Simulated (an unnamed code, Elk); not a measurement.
# How far do independent atoms describe MgAgCl3?

Structure refinements treat a crystal as free atoms side by side. For a made-up structure of MgAgCl3 (cell and positions from a PBEsol relaxation) the runs below show what the calculated density changes in F(hkl).

Main program and level: Elk 11.2.3 (patched build); DFT, PBE, all-electron APW+lo, Dirac cores, scalar-relativistic bands, static density, no spin.

The structure was built from a prototype and need not be the compound's stable phase.

## Step 1: Starting point

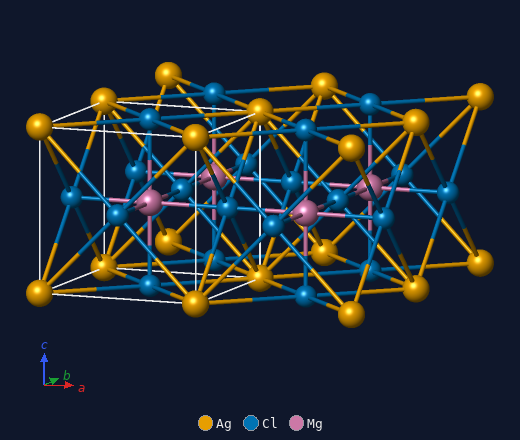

The starting structure, seen from a free direction (silver orange, chlorine blue, magnesium pink). 2×2×1 cells are drawn. Some periodic images of atoms are drawn too.

## Step 2: Ground state and structure factors

An all-electron density is needed, since X-rays see the cores too. Task 0 finds the density and task 195 Fourier-transforms it; tshift is off so that phases refer to the origin typed.

elk.in

```
tasks
  0
  195

xctype
  20

spinpol
  .false.

rgkmax
  7.0

gmaxvr
  14.0

lmaxo
  7

lmaxapw
  8

swidth
  0.002

tshift
  .false.

ramdisk
  .false.

hmaxvr
  5.5

maxscl
  120

epspot
  1e-06

sppath
  './'

avec
  9.11965133645 -0.00000000000 -0.00000000000
  -0.00000000000 9.11965133645 -0.00000000000
  -0.00000000000 -0.00000000000 9.11965133645

atoms
  3
  'Ag.in'
  1
  0.0000000000 -0.0000000000 -0.0000000000   0.000000 0.000000 0.000000
  'Cl.in'
  3
  0.5000000000 0.5000000000 0.0000000000   0.000000 0.000000 0.000000
  0.5000000000 0.0000000000 0.5000000000   0.000000 0.000000 0.000000
  0.0000000000 0.5000000000 0.5000000000   0.000000 0.000000 0.000000
  'Mg.in'
  1
  0.5000000000 0.5000000000 0.5000000000   0.000000 0.000000 0.000000

ngridk
  5 5 5
```

Command:

```bash
OMP_NUM_THREADS=4 elk
```

Numbers of over 12 decimals in the logs are rounded to 6 here.

Output:

```text
┌─────────────────────────┐
│ Elk code version 11.2.3 │
└─────────────────────────┘

All units are atomic (Hartree, Bohr, etc.)

┌─────────────────────────────────────────────────┐
│ Ground-state run starting from atomic densities │
└─────────────────────────────────────────────────┘

Lattice vectors :
   9.119651336      -0.000000000      -0.000000000
  -0.000000000       9.119651336      -0.000000000
  -0.000000000      -0.000000000       9.119651336

Reciprocal lattice vectors :
  0.6889720972       0.000000000       0.000000000
   0.000000000      0.6889720972       0.000000000
   0.000000000       0.000000000      0.6889720972

Unit cell volume      :    758.4635317
Brillouin zone volume :   0.3270430325

Muffin-tin inner radius fraction :   0.1000000000E-01

Nuclei treated as point charges

Species : 1 (Ag)
 parameters loaded from : Ag.in
 name : silver
 nuclear charge    :   -47.00000000
 electronic charge :    47.00000000
 atomic mass :    196631.6998
 muffin-tin radius :    2.600000000
 number of radial points in muffin-tin :   1193
 inner part over the whole radius :   0.9869554211E-02
 number on inner part of muffin-tin    :    849
 approximate nuclear radius :   0.8648227117E-04
 number of mesh points to nuclear radius :    425
 atomic positions (lattice), magnetic fields (Cartesian) :
  1 :   0.00000000  0.00000000  0.00000000    0.00000000  0.00000000  0.00000000

Species : 2 (Cl)
 parameters loaded from : Cl.in
 name : chlorine
 nuclear charge    :   -17.00000000
 electronic charge :    17.00000000
 atomic mass :    64626.86550
 muffin-tin radius :    2.200000000
 number of radial points in muffin-tin :    793
 inner part over the whole radius :   0.9992010025E-02
 number on inner part of muffin-tin    :    555
 approximate nuclear radius :   0.6305718926E-04
 number of mesh points to nuclear radius :    253
 atomic positions (lattice), magnetic fields (Cartesian) :
  1 :   0.50000000  0.50000000  0.00000000    0.00000000  0.00000000  0.00000000
  2 :   0.50000000  0.00000000  0.50000000    0.00000000  0.00000000  0.00000000
  3 :   0.00000000  0.50000000  0.50000000    0.00000000  0.00000000  0.00000000

Species : 3 (Mg)
 parameters loaded from : Mg.in
 name : magnesium
 nuclear charge    :   -12.00000000
 electronic charge :    12.00000000
 atomic mass :    44305.30466
 muffin-tin radius :    2.200000000
 number of radial points in muffin-tin :    793
 inner part over the whole radius :   0.9941530515E-02
 number on inner part of muffin-tin    :    552
 approximate nuclear radius :   0.5710277704E-04
 number of mesh points to nuclear radius :    241
 atomic positions (lattice), magnetic fields (Cartesian) :
  1 :   0.50000000  0.50000000  0.50000000    0.00000000  0.00000000  0.00000000

Total number of atoms per unit cell :    5
Total muffin-tin volume :    252.0311290
 ratio of muffin-tin to unit cell volume :   0.3322916904

Spin treatment :
 spin-unpolarised

Number of Bravais lattice symmetries :   48
Number of crystal symmetries         :   48
Crystal has inversion symmetry
Real symmetric eigensolver will be used

k-point grid :      5     5     5
k-point offset :    0.000000000       0.000000000       0.000000000
k-point set is reduced with full crystal symmetry group
Total number of k-points :       10

Muffin-tin radius times maximum |G+k| :    7.000000000
 using average radius
Maximum |G+k| for APW functions       :    3.070175439
Maximum (1/2)|G+k|²                   :    4.712988612
Maximum |G| for potential and density :    14.00000000
Constant for pseudocharge density :    9
 order of it for each species :   16  16  16
 order of it for pair densities of each species (exact exchange by exxq0 0: 17) :   13   9   9
Radial integration step length :    1

G-vector grid sizes :     42    42    42
Number of G-vectors :    35033

Maximum angular momentum used for
 APW functions            :    8
 outer part of muffin-tin :    7
 inner part of muffin-tin :    2

Total nuclear charge    :   -110.0000000
[...]
exchange                    :     -245.73095753663
 correlation                 :     -4.949687
 electron entropic           :    -0.21959343867821E-09
 total energy                :     -6904.7411549052

Density of states at Fermi energy :   0.2823520268E-05
 (states/Hartree/unit cell)

Estimated indirect band gap :   0.7231384482E-01
 from k-point 6 to k-point 1
Estimated direct band gap   :   0.8318465574E-01
 at k-point 1

Charges :
 core                        :    60.00000000
 valence                     :    50.00000000
 interstitial                :    6.612044316
 muffin-tins (core leakage)
  species : 1 (Ag)
   atom 1                    :    45.39319614     ( -0.3322645554E-06)
  species : 2 (Cl)
[...]
species : 3 (Mg)
[...]
total in muffin-tins        :    103.3879557
 total calculated charge     :    109.9994182
 total charge                :    110.0000000
 error                       :   0.5817580362E-03

RMS change in Kohn-Sham potential (target) :   0.4571942837     (  0.1000000000E-05)
Absolute change in total energy (target)   :    1.554626190     (  0.1000000000E-03)

[... loops 3 to 13 left out ...]

┌──────────────────┐
│ Loop number : 14 │
└──────────────────┘

Energies :
 Fermi                       :     0.70589362795402E-01
 sum of occupied eigenvalues :     -4076.4923587658
 electron kinetic            :      7155.5737306795
 core electron kinetic       :      6836.1641210572
 Coulomb                     :     -13807.269570602
 Coulomb potential           :     -10906.314820928
 nuclear-nuclear             :     -765.42418355473
 electron-nuclear            :     -15192.223565386
 Hartree                     :      2150.3781783385
 Madelung                    :     -8354.1121601385
 xc potential                :     -325.75126851753
 exchange                    :     -245.67553210005
 correlation                 :     -4.952530
 electron entropic           :    -0.69171223067155E-09
 total energy                :     -6902.3239021324

Density of states at Fermi energy :   0.9965250825E-05
 (states/Hartree/unit cell)

Estimated indirect band gap :   0.6457247126E-01
 from k-point 6 to k-point 1
Estimated direct band gap   :   0.8509914082E-01
 at k-point 1

Charges :
 core                        :    60.00000000
 valence                     :    50.00000000
 interstitial                :    6.750812616
 muffin-tins (core leakage)
  species : 1 (Ag)
[...]
species : 2 (Cl)
[...]
species : 3 (Mg)
[...]
total in muffin-tins        :    103.2491874
 total calculated charge     :    109.9993810
 total charge                :    110.0000000
 error                       :   0.6189608562E-03

RMS change in Kohn-Sham potential (target) :   0.2371652083E-06 (  0.1000000000E-05)
Absolute change in total energy (target)   :   0.8417414028E-04 (  0.1000000000E-03)

Convergence targets achieved

┌──────────────────┐
│ Loop number : 15 │
└──────────────────┘

Energies :
 Fermi                       :     0.70589367632922E-01
 sum of occupied eigenvalues :     -4076.4923523615
 electron kinetic            :      7155.5737253061
 core electron kinetic       :      6836.1641145942
 Coulomb                     :     -13807.269566032
 Coulomb potential           :     -10906.314818271
 nuclear-nuclear             :     -765.42418355473
 electron-nuclear            :     -15192.223558666
 Hartree                     :      2150.3781761886
 Madelung                    :     -8354.1121568965
 xc potential                :     -325.75125939622
 exchange                    :     -245.67553191997
 correlation                 :     -4.952530
 electron entropic           :    -0.69170872965351E-09
 total energy                :     -6902.3239027689

Density of states at Fermi energy :   0.9965197721E-05
 (states/Hartree/unit cell)

Estimated indirect band gap :   0.6457249167E-01
 from k-point 6 to k-point 1
Estimated direct band gap   :   0.8509917300E-01
 at k-point 1

Charges :
 core                        :    60.00000000
 valence                     :    50.00000000
 interstitial                :    6.750812649
 muffin-tins (core leakage)
  species : 1 (Ag)
[...]
species : 2 (Cl)
[...]
atom 2                    :    15.71986954     (  0.1519733847E-04)
   atom 3                    :    15.71986954     (  0.1519733847E-04)
  species : 3 (Mg)
   atom 1                    :    10.53356173     ( -0.9828258607E-07)
 total in muffin-tins        :    103.2491874
 total calculated charge     :    109.9993810
 total charge                :    110.0000000
 error                       :   0.6189608146E-03

┌──────────────────────────────┐
│ Self-consistent loop stopped │
└──────────────────────────────┘

Wrote STATE.OUT
```

It took 16 s on 4 threads of Intel Xeon Platinum 8559C (Emerald Rapids), shared host; peak memory 0.21 GiB; 30 s of CPU time.

SFACRHO.OUT:

```text

h k l indices transformed by vhmat matrix:
   1.000000000       0.000000000       0.000000000    
   0.000000000       1.000000000       0.000000000    
   0.000000000       0.000000000       1.000000000    

      h      k      l  multipl.   |H|            Re(F)            Im(F)           |F|

      0      0      0      1   0.0000000       110.00000      0.25098380E-15   110.00000    
      0     -1      0      6  0.68897210       17.994183      0.11974773E-13   17.994183    
     -1      0      1     12  0.97435368       36.825778     -0.77980774E-15   36.825778    
      1      1      1      8   1.1933347       68.600531      0.11680657E-13   68.600531    
      0      0     -2      6   1.3779442       81.868821     -0.19173438E-13   81.868821    
     -1      0     -2     24   1.5405884       16.817692      0.23267959E-13   16.817692    
     -1      1     -2     24   1.6876301       32.401282      0.12829323E-13   32.401282    
      2      2      0     12   1.9487074       69.383519      0.34930551E-13   69.383519    
      2     -2      1     24   2.0669163       15.277559     -0.13066201E-13   15.277559    
      0      0      3      6   2.0669163       15.098333      0.91188376E-14   15.098333    
     -3      1      0     24   2.1787211       29.095202     -0.23972682E-14   29.095202    
     -1     -1     -3     24   2.2850619       49.869211     -0.20967795E-13   49.869211    
      2     -2     -2      8   2.3866694       62.101996     -0.15571676E-13   62.101996    
     -2     -3      0     24   2.4841242       13.877273     -0.17563422E-13   13.877273    
     -2      1      3     48   2.5778975       26.293313      0.12937178E-13   26.293313    
      4      0      0      6   2.7558884       57.250289      0.28280059E-13   57.250289    
      3      2     -2     24   2.8407047       12.931532     -0.89558153E-14   12.931532    
     -4      0     -1     24   2.8407047       12.888636      0.84391642E-14   12.888636
```

Elk indexes on the primitive cell of elk.in and gives |H| = 4π sin θ/λ in inverse bohr. Below, one row stands for each form hkl of the conventional cell (m members, Friedel mates merged), F is for one primitive cell and the density is static (no thermal factor). Free-atom factors are Waasmaier and Kirfel's, and R is Σm||F|−|F'||/Σm|F|.

```csv
hkl,m,sin θ/λ (Å⁻¹),"abs F, DFT",neutral atoms,diff.,ions,diff.
100,6,0.104,17.994,18.257,-0.263,18.224,-0.230
110,12,0.146,36.826,37.212,-0.387,36.640,+0.185
111,8,0.179,68.600,68.249,+0.351,68.358,+0.243
200,6,0.207,81.869,81.691,+0.178,81.642,+0.227
210,24,0.232,16.818,16.850,-0.033,16.805,+0.012
211,24,0.254,32.401,32.455,-0.054,32.579,-0.178
220,12,0.293,69.383,69.438,-0.054,69.365,+0.018
221,24,0.311,15.278,15.159,+0.119,15.155,+0.123
300,6,0.311,15.098,15.159,-0.060,15.155,-0.056
310,24,0.328,29.095,28.987,+0.108,29.099,-0.004
311,24,0.344,49.869,49.928,-0.059,49.782,+0.087
222,8,0.359,62.102,62.187,-0.085,62.134,-0.032
320,24,0.374,13.877,13.839,+0.038,13.866,+0.011
321,48,0.388,26.293,26.260,+0.033,26.330,-0.036
400,6,0.414,57.250,57.250,+0.000,57.227,+0.024
322,24,0.427,12.931,12.858,+0.073,12.895,+0.036
410,24,0.427,12.889,12.858,+0.031,12.895,-0.007
411,24,0.440,24.164,24.096,+0.068,24.134,+0.030
330,12,0.440,24.148,24.096,+0.052,24.134,+0.013
331,24,0.452,43.235,43.249,-0.014,43.251,-0.016
420,24,0.463,53.546,53.572,-0.026,53.575,-0.028
421,48,0.475,12.201,12.143,+0.059,12.178,+0.024
```

The ions are Mg2+, Ag+ and Cl−, by formal charge.

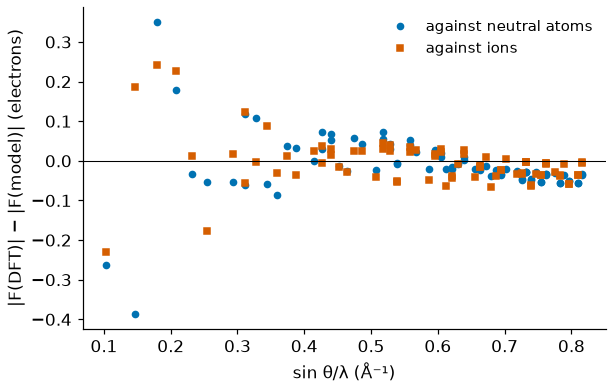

Difference between the calculated structure factors and the independent-atom ones.

## Step 3: The highest occupied states alone

An energy window below the Fermi level keeps the highest occupied states, to see at which angles they scatter; shallow core shells can lie inside it and anion s states outside. No new self-consistency is needed.

elk.in, as its differences from that of step 2:

```diff
@@ -1,3 +1,2 @@
 tasks
-  0
   195
@@ -40,2 +39,5 @@
 
+wsfac
+  -0.370400 0.370590
+
 sppath
```

Command:

```bash
OMP_NUM_THREADS=4 elk
```

Output:

```text
┌─────────────────────────────────┐
│ Elk code version 11.2.3 started │
└─────────────────────────────────┘

Info(readinput): the functional depends on the density's gradient
 muffin-tin radial points multiplied by    2.00000
 (not where nrmtscf is given)

┌────────────────────┐
│ Current task : 195 │
└────────────────────┘

Info(sfacrho): density structure factors written to SFACRHO.OUT

 Energy window :  -0.3704000000      0.3705900000

┌──────────────────┐
│ Elk code stopped │
└──────────────────┘
```

It took 7.7 s on 4 threads; peak memory 0.16 GiB; 9.1 s of CPU time.

States within 12 eV below the Fermi level hold 28.00 electrons; any levels below the window count with the cores. Their amplitudes can exceed the total, where window and core parts have opposite phase:

```csv
hkl,sin θ/λ (Å⁻¹),"abs F, window","abs F, all"
100,0.104,4.017,17.994
110,0.146,4.207,36.826
111,0.179,12.269,68.600
200,0.207,9.686,81.869
210,0.232,3.052,16.818
211,0.254,2.693,32.401
220,0.293,3.786,69.383
221,0.311,2.004,15.278
300,0.311,1.933,15.098
310,0.328,1.746,29.095
```

## Step 4: Another functional

The difference from free atoms is small, so it is set against the change that PBEsol makes.

elk.in, as its differences from that of step 3:

```diff
@@ -1,2 +1,3 @@
 tasks
+  0
   195
@@ -4,3 +5,3 @@
 xctype
-  20
+  22
 
@@ -39,5 +40,2 @@
 
-wsfac
-  -0.370400 0.370590
-
 sppath
```

Command:

```bash
OMP_NUM_THREADS=4 elk
```

Output:

```text
┌─────────────────────────┐
│ Elk code version 11.2.3 │
└─────────────────────────┘

All units are atomic (Hartree, Bohr, etc.)

┌─────────────────────────────────────────────────┐
│ Ground-state run starting from atomic densities │
└─────────────────────────────────────────────────┘

Lattice vectors :
   9.119651336      -0.000000000      -0.000000000
  -0.000000000       9.119651336      -0.000000000
  -0.000000000      -0.000000000       9.119651336

Reciprocal lattice vectors :
  0.6889720972       0.000000000       0.000000000
[...]
interstitial                :    6.833389778
 muffin-tins (core leakage)
  species : 1 (Ag)
[...]
species : 2 (Cl)
[...]
atom 3                    :    15.69228518     (  0.1531551317E-04)
  species : 3 (Mg)
   atom 1                    :    10.54029864     ( -0.9828258829E-07)
 total in muffin-tins        :    103.1666102
 total calculated charge     :    109.9993877
 total charge                :    110.0000000
 error                       :   0.6122836503E-03

┌──────────────────────────────┐
│ Self-consistent loop stopped │
└──────────────────────────────┘

Wrote STATE.OUT
[key lines of the parts left out:]
total energy                :     -6897.3111949102
```

Wall time 16 s (4 threads); peak memory 0.21 GiB; 30 s of CPU time.

Against the first run R = 0.03 %; the largest change is -0.067 at 111.

## Step 5: Basis size

A smaller basis shows how fast F responds to it; the change is likely larger than the basis error of the first run, but doesn't show convergence.

elk.in, as its differences from that of step 4:

```diff
@@ -5,3 +5,3 @@
 xctype
-  22
+  20
 
@@ -11,3 +11,3 @@
 rgkmax
-  7.0
+  5.5
```

Command:

```bash
OMP_NUM_THREADS=4 elk
```

Output:

```text
┌─────────────────────────┐
│ Elk code version 11.2.3 │
└─────────────────────────┘

All units are atomic (Hartree, Bohr, etc.)

┌─────────────────────────────────────────────────┐
│ Ground-state run starting from atomic densities │
└─────────────────────────────────────────────────┘

Lattice vectors :
   9.119651336      -0.000000000      -0.000000000
  -0.000000000       9.119651336      -0.000000000
  -0.000000000      -0.000000000       9.119651336

Reciprocal lattice vectors :
  0.6889720972       0.000000000       0.000000000
[...]
interstitial                :    6.917420449
 muffin-tins (core leakage)
  species : 1 (Ag)
[...]
species : 2 (Cl)
[...]
atom 3                    :    15.68042850     (  0.1510536501E-04)
  species : 3 (Mg)
   atom 1                    :    10.52898697     ( -0.9828258651E-07)
 total in muffin-tins        :    103.0825796
 total calculated charge     :    109.9995810
 total charge                :    110.0000000
 error                       :   0.4189674662E-03

┌──────────────────────────────┐
│ Self-consistent loop stopped │
└──────────────────────────────┘

Wrote STATE.OUT
[key lines of the parts left out:]
total energy                :     -6902.2303340498
```

It took 14 s on 4 threads; peak memory 0.2 GiB; 25 s of CPU time.

Against the first run R = 0.03 %; the largest change is -0.065 at 200.

## Step 6: Settings against the effect

```csv
run,R against the first run (%),"R against neutral atoms, low angle (%)",wall time
"PBE, rgkmax 7",0.00,0.36,16 s
PBEsol,0.03,0.34,16 s
rgkmax 5.5,0.03,0.33,14 s
```

## Step 7: Summary of results

* R against neutral atoms, sin θ/λ < 0.3 Å⁻¹: 0.36 %
* R against neutral atoms, 0.3 to 0.82 Å⁻¹: 0.17 %
* R against ions, below 0.3 Å⁻¹: 0.32 %

**Reading.** Independent neutral atoms miss the calculated amplitudes by R = 0.36 % below 0.3 Å⁻¹ and 0.17 % from there to 0.82 Å⁻¹; by shells, 1.13 % below 0.15 Å⁻¹ (2 forms), 0.22 % 0.15 to 0.3 (5 forms), 0.24 % 0.3 to 0.45 (12 forms), 0.16 % above 0.45 (59 forms). Bonding, aspherical density and the tables' own atoms all enter these figures, and the runs don't part them. The largest change of an amplitude is -0.39 electrons, at 110. Formal ions give R = 0.32 % at low angle, no better and no worse than neutral atoms. The window's part falls from 28.0 electrons at the origin to at most 0.31 between 0.45 and 0.82 Å⁻¹. Below 0.3 Å⁻¹ the changes that finished (PBEsol and rgkmax 5.5) move F by R = 0.05 % at most, against the 0.36 % that separates it from free atoms. The k-mesh has no finished test. These runs have no spin, though d or f shells may be open. Part of the difference isn't bonding: the tables are fits to free atoms and ions calculated by other methods than this functional. Thermal motion, anomalous dispersion and extinction are left out.

[Logs are printed without paths, hosts, clocks, repeated set-up lines and the standing remarks that a program may print on its own settings, such as how far it seeks lower states.]

[Hosts, paths, dates, database ids (printed as entryN), source tags and the programs' standing remarks are cut or masked in the printed files.]
